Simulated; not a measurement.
**A spherical quantum dot from 1 to 7 electrons**

Which level does each new electron take in a Woods-Saxon well (radius 1.56 bohr*, depth 38.2 hartree*, edge 0.16 bohr*), and at which counts is the dot hardest to charge further? Each count tries a few candidate levels and keeps the lowest.

Program: a radial solver, version 2. Model: non-relativistic spin-polarised Kohn-Sham, LDA (Slater exchange, Perdew-Wang correlation), spherically averaged shells. All values are calculated.

**1. The model**

| Property | Result |
| --- | --- |
| well | a Woods-Saxon well (radius 1.56 bohr*, depth 38.2 hartree*, edge 0.16 bohr*) |
| functional | LDA (Slater exchange, Perdew-Wang correlation) |
| levels | named by radial order: 1s, 1p, 1d, 2s, 1f and so on |
| units | effective atomic units, hartree* and bohr* |
| configuration carried in | none |

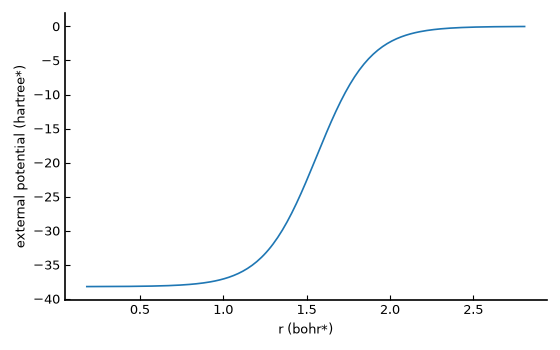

The external potential that the electrons feel.

**2. Electron number 1**

Trying: add 1s up. Settings:

```ini
kind = woods-saxon
xc = PW
radius = 1.56  # bohr
depth = 38.2  # hartree
edge = 0.16  # bohr
z = 0  # e
electrons = 1
background = 0  # e
configuration = 1s(up 1, down 0)
```

On the command line:

```bash
$ python run_model.py task.json out
```

task.json names the series; the program runs every candidate in turn, and a move starts from the lowest state found so far. In the records, mag is the spin moment and err the last SCF error; their hartree and bohr are effective units.

From the run's result record (rounded, not every field):

```text
{
  "status": "converged",
  "energy_total [hartree]": -35.4161622,
  "energy_kinetic [hartree]": 2.038834,
  "energy_external [hartree]": -37.51246,
  "energy_hartree [hartree]": 0.6297488,
  "energy_xc [hartree]": -0.5722845,
  "energy_background [hartree]": 0.0,
  "orbitals [level, occupation, hartree, mean radius in bohr]": [
    ["1s up", 1, -34.9709, 0.710571]
  ],
  "r2_mean [bohr^2]": 0.5774042,
  "mag [bohr magneton]": 1,
  "err": 1.1e-09
}
```

Kept: 1s(up 1, down 0).

**3. Electron number 2**

Trying: add 1s down. Settings:

```ini
kind = woods-saxon
xc = PW
radius = 1.56  # bohr
depth = 38.2  # hartree
edge = 0.16  # bohr
z = 0  # e
electrons = 2
background = 0  # e
configuration = 1s2
```

From the run's result record (rounded, not every field):

```text
{
  "status": "converged",
  "energy_total [hartree]": -69.6538332,
  "energy_kinetic [hartree]": 3.950026,
  "energy_external [hartree]": -74.87594,
  "energy_hartree [hartree]": 2.454249,
  "energy_xc [hartree]": -1.182171,
  "energy_background [hartree]": 0.0,
  "orbitals [level, occupation, hartree, mean radius in bohr]": [
    ["1s up", 1, -33.7839, 0.728982],
    ["1s down", 1, -33.7839, 0.728982]
  ],
  "r2_mean [bohr^2]": 0.6049722,
  "mag [bohr magneton]": 0,
  "err": 1.3e-09,
  "alpha [bohr^3]": 0.2707092
}
```

Trying: add 1p up. Changed: configuration = 1s(up 1, down 0) 1p(up 1, down 0).

Result:

```text
{
  "status": "converged",
  "energy_total [hartree]": -67.4055827,
  "energy_kinetic [hartree]": 5.947572,
  "energy_external [hartree]": -74.30071,
  "energy_hartree [hartree]": 2.243448,
  "energy_xc [hartree]": -1.295891,
  "energy_background [hartree]": 0.0,
  "orbitals [level, occupation, hartree, mean radius in bohr]": [
    ["1s up", 1, -34.0257, 0.723645],
    ["1p up", 1, -31.555, 0.871551]
  ],
  "r2_mean [bohr^2]": 0.7085457,
  "mag [bohr magneton]": 2,
  "err": 1.3e-09
}
```

| candidate | configuration | above the lowest (hartree*) |
| --- | --- | --- |
| add 1s down | 1s2 | lowest |
| add 1p up | 1s(up 1, down 0) 1p(up 1, down 0) | 2.25 |

Kept: 1s2.

**4. Electron number 3**

Trying: add 1p up. Settings:

```ini
kind = woods-saxon
xc = PW
radius = 1.56  # bohr
depth = 38.2  # hartree
edge = 0.16  # bohr
z = 0  # e
electrons = 3
background = 0  # e
configuration = 1s2 1p(up 1, down 0)
```

From the run's result record (rounded, not every field):

```text
{
  "status": "converged",
  "energy_total [hartree]": -100.582822,
  "energy_kinetic [hartree]": 7.759013,
  "energy_external [hartree]": -111.5299,
  "energy_hartree [hartree]": 5.106482,
  "energy_xc [hartree]": -1.918459,
  "energy_background [hartree]": 0.0,
  "orbitals [level, occupation, hartree, mean radius in bohr]": [
    ["1s up", 1, -32.8531, 0.74114],
    ["1p up", 1, -30.4975, 0.883277],
    ["1s down", 1, -32.7267, 0.739567]
  ],
  "r2_mean [bohr^2]": 0.6952495,
  "mag [bohr magneton]": 1,
  "err": 1.2e-09
}
```

Trying: add 1d up. Changed: configuration = 1s2 1d(up 1, down 0).

Result:

```text
{
  "status": "converged",
  "energy_total [hartree]": -97.6501321,
  "energy_kinetic [hartree]": 10.09643,
  "energy_external [hartree]": -110.8011,
  "energy_hartree [hartree]": 4.906331,
  "energy_xc [hartree]": -1.851832,
  "energy_background [hartree]": 0.0,
  "orbitals [level, occupation, hartree, mean radius in bohr]": [
    ["1s up", 1, -32.9073, 0.740186],
    ["1d up", 1, -27.6127, 0.98192],
    ["1s down", 1, -32.8036, 0.735971]
  ],
  "r2_mean [bohr^2]": 0.7516766,
  "mag [bohr magneton]": 1,
  "err": 3.7e-10
}
```

| candidate | configuration | above the lowest (hartree*) |
| --- | --- | --- |
| add 1p up | 1s2 1p(up 1, down 0) | lowest |
| add 1d up | 1s2 1d(up 1, down 0) | 2.93 |

The series goes on from 1s2 1p(up 1, down 0).

From the same record, its empty bound levels (hartree) and its density (bohr, e/bohr³):

```text
empty: [["1d up", -27.565], ["2s up", -26.239], ["1f up", -24.157], ["1p down", -30.361], ["1d down", -27.431], ["2s down", -26.146], ["1f down", -24.03]]
r: [0.03335, 0.1172, 0.201, 0.2848, 0.3686, 0.4524, 0.5362, 0.62, 0.7038, 0.7876, 0.8714, 0.9553, 1.039, 1.123, 1.207, 1.29, 1.374, 1.458, 1.542, 1.626]
n: [0.9469, 0.9447, 0.9385, 0.9254, 0.9016, 0.8632, 0.807, 0.7321, 0.6398, 0.5345, 0.4234, 0.3148, 0.2176, 0.1378, 0.07904, 0.04086, 0.01852, 0.007379, 0.002595, 0.0008132]
```

**5. 4 electrons**

Trying: add 1p up. Settings:

```ini
kind = woods-saxon
xc = PW
radius = 1.56  # bohr
depth = 38.2  # hartree
edge = 0.16  # bohr
z = 0  # e
electrons = 4
background = 0  # e
configuration = 1s2 1p(up 2, down 0)
```

From the run's result record (rounded, not every field):

```text
{
  "status": "converged",
  "energy_total [hartree]": -130.636418,
  "energy_kinetic [hartree]": 11.49037,
  "energy_external [hartree]": -148.0737,
  "energy_hartree [hartree]": 8.72406,
  "energy_xc [hartree]": -2.777109,
  "energy_background [hartree]": 0.0,
  "orbitals [level, occupation, hartree, mean radius in bohr]": [
    ["1s up", 1, -31.8953, 0.751809],
    ["1p up", 2, -29.6064, 0.890662],
    ["1s down", 1, -31.6798, 0.74975]
  ],
  "r2_mean [bohr^2]": 0.7463847,
  "mag [bohr magneton]": 2,
  "err": 1.4e-09
}
```

Trying: add 1p down. Changed: configuration = 1s2 1p(up 1, down 1).

Result:

```text
{
  "status": "converged",
  "energy_total [hartree]": -130.525217,
  "energy_kinetic [hartree]": 11.47756,
  "energy_external [hartree]": -148.0577,
  "energy_hartree [hartree]": 8.719194,
  "energy_xc [hartree]": -2.664313,
  "energy_background [hartree]": 0.0,
  "orbitals [level, occupation, hartree, mean radius in bohr]": [
    ["1s up", 1, -31.806, 0.75119],
    ["1p up", 1, -29.5133, 0.891178],
    ["1s down", 1, -31.806, 0.75119],
    ["1p down", 1, -29.5133, 0.891178]
  ],
  "r2_mean [bohr^2]": 0.7472165,
  "mag [bohr magneton]": 0,
  "err": 5e-10
}
```

Trying: add 1d up. Changed: configuration = 1s2 1p(up 1, down 0) 1d(up 1, down 0).

Result:

```text
{
  "status": "converged",
  "energy_total [hartree]": -127.750873,
  "energy_kinetic [hartree]": 13.8248,
  "energy_external [hartree]": -147.3503,
  "energy_hartree [hartree]": 8.484514,
  "energy_xc [hartree]": -2.709852,
  "energy_background [hartree]": 0.0,
  "orbitals [level, occupation, hartree, mean radius in bohr]": [
    ["1s up", 1, -31.95, 0.750405],
    ["1p up", 1, -29.6525, 0.890121],
    ["1d up", 1, -26.7652, 0.987087],
    ["1s down", 1, -31.7526, 0.746205]
  ],
  "r2_mean [bohr^2]": 0.7875363,
  "mag [bohr magneton]": 2,
  "err": 6.4e-10
}
```

Trying: move 1p up to 1p down: the same state as a run above.

| candidate | configuration | above the lowest (hartree*) |
| --- | --- | --- |
| add 1p up | 1s2 1p(up 2, down 0) | lowest |
| add 1p down | 1s2 1p(up 1, down 1) | 0.111 |
| add 1d up | 1s2 1p(up 1, down 0) 1d(up 1, down 0) | 2.89 |
| move 1p up to 1p down | 1s2 1p(up 1, down 1) | 0.111 |

Lowest: 1s2 1p(up 2, down 0).

**6. N = 5**

Trying: add 1p up. Settings:

```ini
kind = woods-saxon
xc = PW
radius = 1.56  # bohr
depth = 38.2  # hartree
edge = 0.16  # bohr
z = 0  # e
electrons = 5
background = 0  # e
configuration = 1s2 1p(up 3, down 0)
```

From the run's result record (rounded, not every field):

```text
{
  "status": "converged",
  "energy_total [hartree]": -159.791552,
  "energy_kinetic [hartree]": 15.14801,
  "energy_external [hartree]": -184.5031,
  "energy_hartree [hartree]": 13.28636,
  "energy_xc [hartree]": -3.722866,
  "energy_background [hartree]": 0.0,
  "orbitals [level, occupation, hartree, mean radius in bohr]": [
    ["1s up", 1, -30.9311, 0.761837],
    ["1p up", 3, -28.7027, 0.897786],
    ["1s down", 1, -30.6454, 0.759641]
  ],
  "r2_mean [bohr^2]": 0.7819328,
  "mag [bohr magneton]": 3,
  "err": 1.3e-09
}
```

Trying: add 1p down. Changed: configuration = 1s2 1p(up 2, down 1).

Result:

```text
{
  "status": "converged",
  "energy_total [hartree]": -159.59842,
  "energy_kinetic [hartree]": 15.1267,
  "energy_external [hartree]": -184.4751,
  "energy_hartree [hartree]": 13.27703,
  "energy_xc [hartree]": -3.527081,
  "energy_background [hartree]": 0.0,
  "orbitals [level, occupation, hartree, mean radius in bohr]": [
    ["1s up", 1, -30.8603, 0.761512],
    ["1p up", 2, -28.63, 0.898277],
    ["1s down", 1, -30.7701, 0.760947],
    ["1p down", 1, -28.5364, 0.898811]
  ],
  "r2_mean [bohr^2]": 0.783033,
  "mag [bohr magneton]": 1,
  "err": 1.1e-09
}
```

Trying: add 1d up. Changed: configuration = 1s2 1p(up 2, down 0) 1d(up 1, down 0).

Result:

```text
{
  "status": "converged",
  "energy_total [hartree]": -156.951209,
  "energy_kinetic [hartree]": 17.47771,
  "energy_external [hartree]": -183.7849,
  "energy_hartree [hartree]": 13.01159,
  "energy_xc [hartree]": -3.655575,
  "energy_background [hartree]": 0.0,
  "orbitals [level, occupation, hartree, mean radius in bohr]": [
    ["1s up", 1, -30.9851, 0.760201],
    ["1p up", 2, -28.747, 0.897014],
    ["1d up", 1, -25.9042, 0.992371],
    ["1s down", 1, -30.7142, 0.75617]
  ],
  "r2_mean [bohr^2]": 0.8139559,
  "mag [bohr magneton]": 3,
  "err": 7.3e-10
}
```

Trying: move 1p up to 1p down: the same state as a run above.

| candidate | configuration | above the lowest (hartree*) |
| --- | --- | --- |
| add 1p up | 1s2 1p(up 3, down 0) | lowest |
| add 1p down | 1s2 1p(up 2, down 1) | 0.193 |
| add 1d up | 1s2 1p(up 2, down 0) 1d(up 1, down 0) | 2.84 |
| move 1p up to 1p down | 1s2 1p(up 2, down 1) | 0.193 |

The series goes on from 1s2 1p(up 3, down 0).

**7. N = 6**

Trying: add 1p down. Settings:

```ini
kind = woods-saxon
xc = PW
radius = 1.56  # bohr
depth = 38.2  # hartree
edge = 0.16  # bohr
z = 0  # e
electrons = 6
background = 0  # e
configuration = 1s2 1p(up 3, down 1)
```

From the run's result record (rounded, not every field):

```text
{
  "status": "converged",
  "energy_total [hartree]": -187.781573,
  "energy_kinetic [hartree]": 18.70968,
  "energy_external [hartree]": -220.7777,
  "energy_hartree [hartree]": 18.76102,
  "energy_xc [hartree]": -4.474565,
  "energy_background [hartree]": 0.0,
  "orbitals [level, occupation, hartree, mean radius in bohr]": [
    ["1s up", 1, -29.9087, 0.771253],
    ["1p up", 3, -27.7352, 0.905156],
    ["1s down", 1, -29.7461, 0.770442],
    ["1p down", 1, -27.5678, 0.906208]
  ],
  "r2_mean [bohr^2]": 0.8108218,
  "mag [bohr magneton]": 2,
  "err": 1.1e-09
}
```

Trying: add 1d up. Changed: configuration = 1s2 1p(up 3, down 0) 1d(up 1, down 0).

Result:

```text
{
  "status": "converged",
  "energy_total [hartree]": -185.24373,
  "energy_kinetic [hartree]": 21.06061,
  "energy_external [hartree]": -220.1025,
  "energy_hartree [hartree]": 18.46851,
  "energy_xc [hartree]": -4.670346,
  "energy_background [hartree]": 0.0,
  "orbitals [level, occupation, hartree, mean radius in bohr]": [
    ["1s up", 1, -30.0203, 0.769685],
    ["1p up", 3, -27.8378, 0.903815],
    ["1d up", 1, -25.038, 0.997659],
    ["1s down", 1, -29.6885, 0.765871]
  ],
  "r2_mean [bohr^2]": 0.8356047,
  "mag [bohr magneton]": 4,
  "err": 1.7e-09
}
```

Trying: add 1d down. Changed: configuration = 1s2 1p(up 3, down 0) 1d(up 0, down 1).

Result:

```text
{
  "status": "converged",
  "energy_total [hartree]": -184.996456,
  "energy_kinetic [hartree]": 21.03074,
  "energy_external [hartree]": -220.0655,
  "energy_hartree [hartree]": 18.4588,
  "energy_xc [hartree]": -4.420492,
  "energy_background [hartree]": 0.0,
  "orbitals [level, occupation, hartree, mean radius in bohr]": [
    ["1s up", 1, -29.9734, 0.767905],
    ["1p up", 3, -27.7805, 0.903141],
    ["1s down", 1, -29.7904, 0.76971],
    ["1d down", 1, -24.8227, 1.00044]
  ],
  "r2_mean [bohr^2]": 0.8365312,
  "mag [bohr magneton]": 2,
  "err": 7.6e-10
}
```

Trying: move 1p up to 1p down. Changed: configuration = 1s2 1p(up 2, down 2).

Result:

```text
{
  "status": "converged",
  "energy_total [hartree]": -187.698753,
  "energy_kinetic [hartree]": 18.70089,
  "energy_external [hartree]": -220.7657,
  "energy_hartree [hartree]": 18.75672,
  "energy_xc [hartree]": -4.390636,
  "energy_background [hartree]": 0.0,
  "orbitals [level, occupation, hartree, mean radius in bohr]": [
    ["1s up", 1, -29.8365, 0.770961],
    ["1p up", 2, -27.6613, 0.905657],
    ["1s down", 1, -29.8365, 0.770961],
    ["1p down", 2, -27.6613, 0.905657]
  ],
  "r2_mean [bohr^2]": 0.8111944,
  "mag [bohr magneton]": 0,
  "err": 1.7e-09
}
```

| candidate | configuration | above the lowest (hartree*) |
| --- | --- | --- |
| add 1p down | 1s2 1p(up 3, down 1) | lowest |
| add 1d up | 1s2 1p(up 3, down 0) 1d(up 1, down 0) | 2.54 |
| add 1d down | 1s2 1p(up 3, down 0) 1d(up 0, down 1) | 2.79 |
| move 1p up to 1p down | 1s2 1p(up 2, down 2) | 0.0828 |

Kept: 1s2 1p(up 3, down 1).

From the same record, its empty bound levels (hartree) and its density (bohr, e/bohr³):

```text
empty: [["1d up", -24.944], ["2s up", -23.425], ["1f up", -21.651], ["1d down", -24.783], ["2s down", -23.306], ["1f down", -21.5]]
r: [0.03602, 0.1265, 0.217, 0.3075, 0.398, 0.4886, 0.5791, 0.6696, 0.7601, 0.8506, 0.9411, 1.032, 1.122, 1.213, 1.303, 1.394, 1.484, 1.575, 1.665, 1.756]
n: [0.7817, 0.8204, 0.8955, 0.9929, 1.093, 1.173, 1.212, 1.192, 1.106, 0.9592, 0.7685, 0.5609, 0.3697, 0.2146, 0.1093, 0.04752, 0.01787, 0.005751, 0.001655, 0.0004262]
```

**8. 7 electrons**

Trying: add 1p down. Settings:

```ini
kind = woods-saxon
xc = PW
radius = 1.56  # bohr
depth = 38.2  # hartree
edge = 0.16  # bohr
z = 0  # e
electrons = 7
background = 0  # e
configuration = 1s2 1p(up 3, down 2)
```

From the run's result record (rounded, not every field):

```text
{
  "status": "converged",
  "energy_total [hartree]": -214.917391,
  "energy_kinetic [hartree]": 22.21556,
  "energy_external [hartree]": -256.9414,
  "energy_hartree [hartree]": 25.14561,
  "energy_xc [hartree]": -5.337112,
  "energy_background [hartree]": 0.0,
  "orbitals [level, occupation, hartree, mean radius in bohr]": [
    ["1s up", 1, -28.8967, 0.780427],
    ["1p up", 3, -26.7749, 0.912308],
    ["1s down", 1, -28.8242, 0.780176],
    ["1p down", 2, -26.701, 0.912825]
  ],
  "r2_mean [bohr^2]": 0.8345454,
  "mag [bohr magneton]": 1,
  "err": 5e-10
}
```

Trying: add 1d up. Changed: configuration = 1s2 1p(up 3, down 1) 1d(up 1, down 0).

Result:

```text
{
  "status": "converged",
  "energy_total [hartree]": -212.314991,
  "energy_kinetic [hartree]": 24.54594,
  "energy_external [hartree]": -256.2556,
  "energy_hartree [hartree]": 24.82104,
  "energy_xc [hartree]": -5.426352,
  "energy_background [hartree]": 0.0,
  "orbitals [level, occupation, hartree, mean radius in bohr]": [
    ["1s up", 1, -29.007, 0.778934],
    ["1p up", 3, -26.877, 0.911012],
    ["1d up", 1, -24.1217, 1.00351],
    ["1s down", 1, -28.7956, 0.776394],
    ["1p down", 1, -26.6511, 0.911426]
  ],
  "r2_mean [bohr^2]": 0.855608,
  "mag [bohr magneton]": 3,
  "err": 1.3e-09
}
```

Trying: add 1d down. Changed: configuration = 1s2 1p(up 3, down 1) 1d(up 0, down 1).

Result:

```text
{
  "status": "converged",
  "energy_total [hartree]": -212.171812,
  "energy_kinetic [hartree]": 24.529,
  "energy_external [hartree]": -256.2342,
  "energy_hartree [hartree]": 24.81518,
  "energy_xc [hartree]": -5.281739,
  "energy_background [hartree]": 0.0,
  "orbitals [level, occupation, hartree, mean radius in bohr]": [
    ["1s up", 1, -28.9582, 0.777157],
    ["1p up", 3, -26.8181, 0.910348],
    ["1s down", 1, -28.8694, 0.779037],
    ["1p down", 1, -26.7399, 0.912398],
    ["1d down", 1, -23.993, 1.00513]
  ],
  "r2_mean [bohr^2]": 0.8560376,
  "mag [bohr magneton]": 1,
  "err": 6.6e-10
}
```

| candidate | configuration | above the lowest (hartree*) |
| --- | --- | --- |
| add 1p down | 1s2 1p(up 3, down 2) | lowest |
| add 1d up | 1s2 1p(up 3, down 1) 1d(up 1, down 0) | 2.60 |
| add 1d down | 1s2 1p(up 3, down 1) 1d(up 0, down 1) | 2.75 |

Lowest: 1s2 1p(up 3, down 2).

**9. Collected**

| N | configuration | unpaired | chemical potential (hartree*) | addition energy (hartree*) | rms radius (bohr*) |
| --- | --- | --- | --- | --- | --- |
| 1 | 1s(up 1, down 0) | 1 | -35.42 | 1.18 | 0.760 |
| 2 | 1s2 | 0 | -34.24 | 3.31 | 0.778 |
| 3 | 1s2 1p(up 1, down 0) | 1 | -30.93 | 0.875 | 0.834 |
| 4 | 1s2 1p(up 2, down 0) | 2 | -30.05 | 0.898 | 0.864 |
| 5 | 1s2 1p(up 3, down 0) | 3 | -29.16 | 1.17 | 0.884 |
| 6 | 1s2 1p(up 3, down 1) | 2 | -27.99 | 0.854 | 0.900 |
| 7 | 1s2 1p(up 3, down 2) | 1 | -27.14 | - | 0.914 |

Chemical potential E(N) - E(N-1); addition energy E(N+1) + E(N-1) - 2E(N).

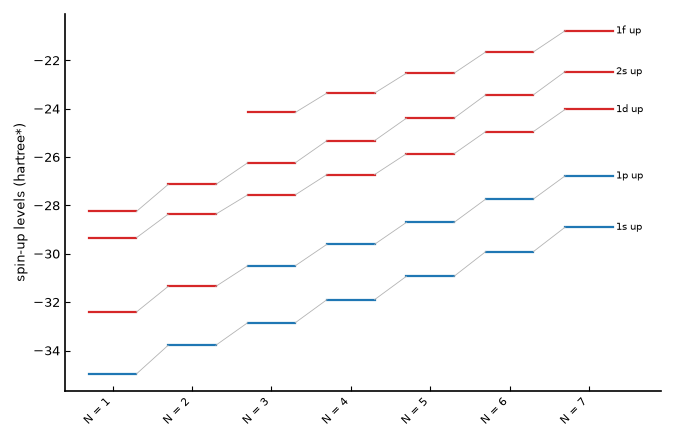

Spin-up levels of the kept configurations; wholly or partly filled blue, empty red.

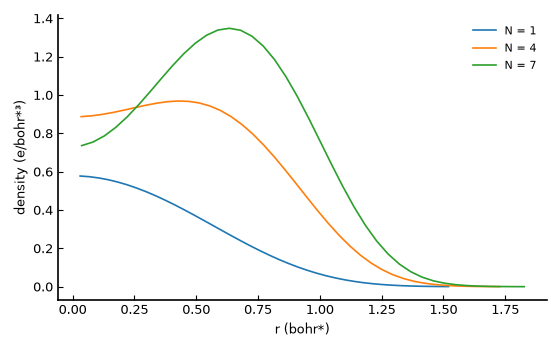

Electron densities along the radius.

**10. Results**

```
               quantity                                   value
     closed shells at N                                       2
largest addition energy  3.31 hartree* at N = 2 (of N = 1 to 6)
most unpaired electrons                              3 at N = 5
polarisability at N = 2                           0.2707 bohr*³
 configuration at N = 7                    1s2 1p(up 3, down 2)
```

What this shows: All occupied shells are full at N = 2, and the second difference peaks there. The largest moment in range is 3, first at N = 5: exchange favours parallel spins in open shells. Only a few candidates are tried at each count, so a lower state may have been missed.
